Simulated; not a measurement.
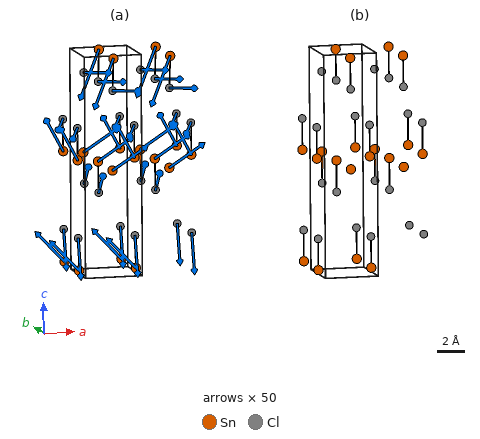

The structure of crystalline SnCl (a generated structure, set up in P1) (coarse preliminary run) before (left) and after (right) a relaxation, at one scale. The blue arrows give the displacements (the part carried along by the change of the cell is left out), magnified 50 times.

Style: ball-and-stick. Shown: the cell of the calculation, repeated 2 × 2 × 1 with one cell outlined, slightly off an axis.

Level of theory: DFT PBE, scalar-relativistic, plane waves, PAW.

Input
```yaml
crystal:
  lattice:
    - [4.3564167832, -0.0367105555, 0.0234096232]
    - [-0.0367105555, 4.3821547128, 0.0480381506]
    - [0.090795723, 0.1863190439, 16.664170821]
  atoms:
    - { symbol: Sn, position: [0.4827624392, -0.0084334572, 0.4820429914] }
    - { symbol: Sn, position: [0.5151972586, 0.0152015775, 0.9866956769] }
    - { symbol: Sn, position: [0.0131332949, 0.4948458071, 0.0146990671] }
    - { symbol: Sn, position: [0.0024777467, 0.5067534804, 0.5135234413] }
    - { symbol: Cl, position: [0.4909669037, -0.0166871928, 0.3413194987] }
    - { symbol: Cl, position: [0.4961394358, 0.0035218514, 0.8424750305] }
    - { symbol: Cl, position: [1.0024169106, 0.5045123866, 0.1608639196] }
    - { symbol: Cl, position: [0.9969060106, 0.500285547, 0.6583803745] }
basis:
  ecutwfc: 420
kpoints:
  mp_grid: { grid: [6, 6, 2] }
hamiltonian:
  xc: pbe
scf:
  occupations: { method: gaussian, width: 0.2 }
  lower_state_search: "off"
output:
  forces: true
  stress: true
  eigenvalues: true
relax:
  adjacent_minimum: "off"
  f_tol: 0.025
  max_steps: 60
  cell: { stress_tol: 0.25 }
```

Run as
```bash
dft run input.yaml --threads 1 --pin off --max-ram 2560MiB --backend cpu --events-out ev --progress --plain --runs-dir out
```

### What changed between the two?

The run was cut off at its time limit before the relaxation converged, so the last structure is only a point on the way. Over 3 accepted moves (4 points after the start) the energy falls by 0.120 eV per cell of the calculation. Largest force component: 0.56 eV/Å at the start, 0.21 eV/Å at the end. The pressure goes from −0.45 to 0.04 GPa. The line search rejected the trial step at point 1 of the run. Cl5 moves most relative to the cell: 0.12 Å along [1 3 0]. Largest moves by element: Cl 0.12 Å, Sn 0.10 Å. The drawn cell changes as follows: a 4.357 → 4.067 Å (−6.7 %), b 4.383 → 4.610 Å (+5.2 %), c 16.665 → 16.846 Å (+1.1 %), α 88.7° → 90.0°, β 89.4° → 90.1°, γ 91.0° → 89.5°; the volume changes by −0.7 %. Some distances before and after: Sn3–Cl7 2.437 → 2.362 Å, Sn1–Cl5 2.346 → 2.392 Å, Sn2–Cl6 2.407 → 2.370 Å. The space group stays P1 (No. 1). Cost: 5.7 min on 1 thread of Intel(R) Xeon(R) Platinum 8259CL CPU @ 2.50GHz (Skylake/Cascade Lake), on a shared host, peak memory 0.79 GiB.

Limits of the set-up: layers or molecules are held without a dispersion correction, so their spacing is unreliable.
